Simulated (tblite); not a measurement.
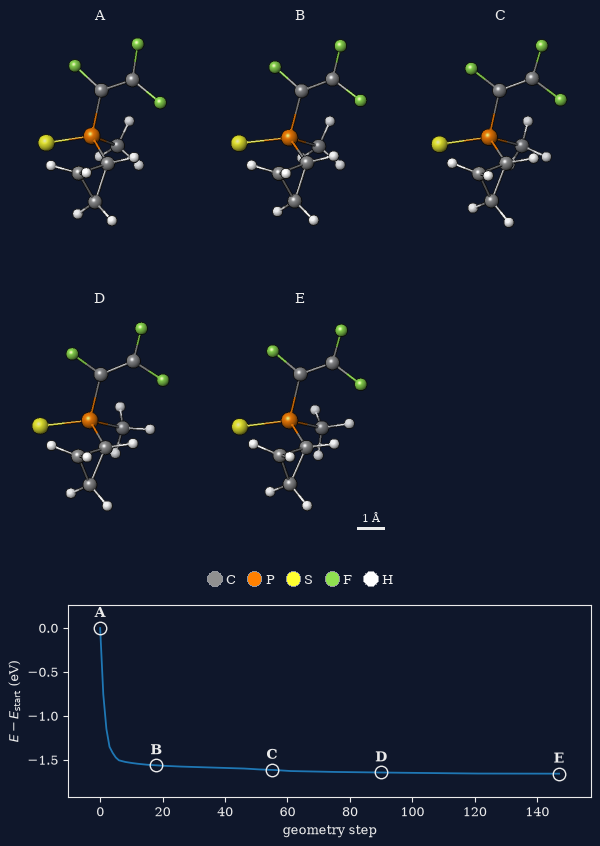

Frames of a relaxation of C$_{6}$H$_{8}$F$_{3}$PS, marked on the history of the run. The picture is a ball-and-stick view, seen from a free direction.

The calculation used GFN2-xTB geometry optimisation, gas phase in tblite 0.8.0. 

Question: Describe the path.

Answer: The atom that moves furthest after the best rigid fit is an H atom (1.04 Å). Largest moves by element: H 1.04 Å, S 0.36 Å, F 0.27 Å, C 0.19 Å, P 0.12 Å. Among the contacts that change: P–S 1.734 → 1.927 Å, C–P 1.794 → 1.862 Å, C–F 1.384 → 1.320 Å, C–P 1.797 → 1.836 Å. Bond angles that change, for instance: C–C–H 110.5° → 119.3°, C–C–F 119.5° → 127.3°, F–C–F 117.6° → 110.6°. Among other motions, torsion angles change about C–P by about 55°. After 147 geometry steps the energy has fallen by 1.656 eV. From step 0 to 18: the S atom moves most (0.31 Å), energy −1.561 eV. From step 18 to 55: an H atom moves most (0.48 Å), energy −0.053 eV. From step 55 to 90: an H atom moves most (0.42 Å), energy −0.029 eV. From step 90 to 147: an F atom moves most (0.39 Å), energy −0.014 eV.

```csv
step,"E − E(0), eV"
0,0.0000
1,-0.7529
2,-1.1481
3,-1.3509
4,-1.4191
5,-1.4718
6,-1.5041
7,-1.5131
8,-1.5225
9,-1.5285
10,-1.5340
17,-1.5589
24,-1.5728
32,-1.5823
39,-1.5888
46,-1.5977
53,-1.6108
60,-1.6237
68,-1.6330
75,-1.6366
82,-1.6395
89,-1.6419
97,-1.6459
104,-1.6479
111,-1.6510
118,-1.6544
125,-1.6551
133,-1.6556
140,-1.6559
147,-1.6563
```
